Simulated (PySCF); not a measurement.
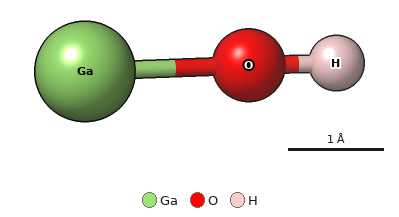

The structure (ball-and-stick view, seen at a tilt). Sticks mark near contacts. Bond lengths as drawn: Ga–O 1.78 Å and H–O 0.95 Å.

**Excited-state calculation of GaHO**

System: GaHO.
Method: TDDFT CAM-B3LYP/def2-TZVPD, vertical, gas phase, core orbitals frozen in the response (PySCF 2.14.0).

The geometry comes from this level: PBE0-D3(BJ)/def2-TZVPD.

### Input
```
{"job": {"kind": "uv", "xc": "CAM-B3LYP", "basis": "def2-TZVPD", "nstates": 6, "ntriplets": 2}, "charge": 0, "multiplicity": 1, "parts": [{"atoms": "0-0", "charge": 1, "multiplicity": 1}, {"atoms": "1-2", "charge": -1, "multiplicity": 1}]}
Ga    -0.059047     0.318464    -0.312196
O     -0.685901     1.738176    -1.184380
H     -1.026706     2.491586    -1.660217
```

The first line tells a small driver script what to run in PySCF; the rest is the geometry in Å.

Command:
```bash
OMP_NUM_THREADS=1 python <driver script> task.json out
```

### Output
```
coarse grid: 15072 points
cycle   1  E = -2000.6780391942  dE = -4.228e-01  |g| = 1.059e+00  |ddm| = 1.241e+00
cycle   2  E = -2000.1882067967  dE =  4.898e-01  |g| = 1.921e+00  |ddm| = 1.379e+00
cycle   3  E = -2000.8380996368  dE = -6.499e-01  |g| = 2.088e-01  |ddm| = 9.057e-01
cycle   4  E = -2000.8440494942  dE = -5.950e-03  |g| = 8.810e-02  |ddm| = 1.351e-01
cycle   5  E = -2000.8447710426  dE = -7.215e-04  |g| = 1.020e-02  |ddm| = 5.036e-02
cycle   6  E = -2000.8447964685  dE = -2.543e-05  |g| = 2.275e-03  |ddm| = 1.290e-02
cycle   7  E = -2000.8447983688  dE = -1.900e-06  |g| = 5.479e-04  |ddm| = 4.238e-03
final grid: 29872 points
cycle   8  E = -2000.8447836609  dE = -7.268e-08  |g| = 6.582e-04  |ddm| = 1.461e-03
cycle   9  E = -2000.8447835505  dE =  1.104e-07  |g| = 1.084e-03  |ddm| = 7.758e-04
cycle  10  E = -2000.8447837454  dE = -1.948e-07  |g| = 3.128e-05  |ddm| = 4.298e-04
cycle  11  E = -2000.8447837459  dE = -5.116e-10  |g| = 1.953e-05  |ddm| = 8.838e-05
converged SCF energy = -2000.8447837459

Static polarisability (au): isotropic 39.038, principal 35.982 35.983 45.148

Singlet excitations
state   eV       nm        f      main configurations
  1   6.0434    205.2   0.31072   H->L+1 0.98
  2   6.0437    205.1   0.31104   H->L 0.98
  3   6.4142    193.3   0.00034   H-1->L 0.49, H-2->L+1 0.48
  4   6.5159    190.3   0.00023   H-1->L+1 0.29, H-2->L 0.29, H-2->L+1 0.20
  5   6.5159    190.3   0.00023   H-2->L+1 0.29, H-1->L 0.28, H-2->L 0.20
  6   7.0415    176.1   0.16520   H->L+2 0.57, H->L+3 0.20, H-2->L 0.09

Triplet excitations (Tamm-Dancoff, eV): 4.1300 4.1301

== part 2 alone, relaxed ==
coarse grid: 1712 points
cycle   1  E = -75.5802099161  dE = -1.941e-02  |g| = 1.037e+00  |ddm| = 7.589e-01
cycle   2  E = -74.0847817376  dE =  1.495e+00  |g| = 2.609e+00  |ddm| = 2.337e+00
cycle   3  E = -75.8065665177  dE = -1.722e+00  |g| = 1.184e-01  |ddm| = 2.044e+00
cycle   4  E = -75.8110585730  dE = -4.492e-03  |g| = 2.670e-02  |ddm| = 1.182e-01
cycle   5  E = -75.8111542955  dE = -9.572e-05  |g| = 9.885e-03  |ddm| = 1.943e-02
cycle   6  E = -75.8111701369  dE = -1.584e-05  |g| = 2.694e-03  |ddm| = 6.174e-03
cycle   7  E = -75.8111713999  dE = -1.263e-06  |g| = 5.395e-04  |ddm| = 1.545e-03
final grid: 16584 points
cycle   8  E = -75.8110981031  dE = -6.886e-06  |g| = 7.950e-04  |ddm| = 3.809e-03
cycle   9  E = -75.8110981735  dE = -7.043e-08  |g| = 5.695e-04  |ddm| = 6.024e-04
cycle  10  E = -75.8110982053  dE = -3.176e-08  |g| = 4.324e-04  |ddm| = 4.569e-04
cycle  11  E = -75.8110982389  dE = -3.366e-08  |g| = 2.278e-05  |ddm| = 1.677e-04
cycle  12  E = -75.8110982394  dE = -4.278e-10  |g| = 6.426e-06  |ddm| = 4.382e-05
converged SCF energy = -75.8110982394

Static polarisability (au): isotropic 22.445, principal 19.743 23.795 23.795

Singlet excitations
state   eV       nm        f      main configurations
  1   3.7086    334.3   0.04976   H->L 0.97
  2   3.7086    334.3   0.04976   H-1->L 0.97
  3   5.0865    243.8   0.00000   H->L+1 0.49, H-1->L+2 0.49
  4   5.0865    243.8   0.00000   H-1->L+1 0.49, H->L+2 0.49
  5   5.0885    243.7   0.00000   H-1->L+2 0.39, H->L+1 0.39, H->L+2 0.11
  6   5.2660    235.4   0.02838   H->L+3 0.96

Triplet excitations (Tamm-Dancoff, eV): 3.4736 3.4736
```

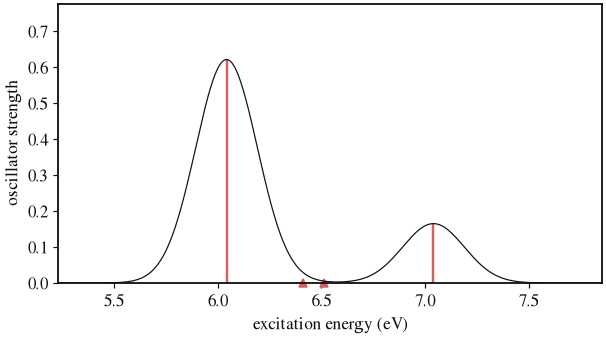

Computed excitations as sticks (degenerate states added up, dark ones marked on the axis), with a Gaussian envelope of 0.35 eV full width at half maximum, scaled to the tallest. Of the 6 states the lowest lies at 6.04 eV (f = 0.311); the strongest line is at 6.04 eV, or 205 nm (f = 0.622, summed over 2 states that lie within 0.004 eV).

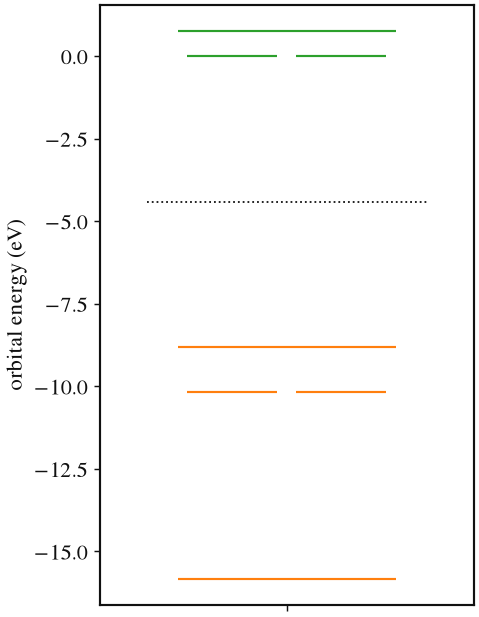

Orbital energies near the frontier; the dotted line parts filled from empty levels, and levels within 0.02 eV of each other stand side by side. Highest filled −8.82 eV, lowest empty −0.01 eV, 8.81 eV apart.

### Key numbers

```csv
quantity,value
outcome,converged
total energy,−2000.844784 hartree
HOMO,−8.82 eV
LUMO,−0.01 eV
dipole moment,0.03 D
mean polarisability,39.04 a.u.
lowest singlet excitation,6.04 eV
hardware,"1 CPU thread, shared host"
wall time,6 s
peak memory,0.43 GiB
```

### Remarks

Spin–orbit coupling is left out, which matters for the heavy atoms.

Hardware used: one thread of Arm Neoverse N1. The machine was shared with other jobs.
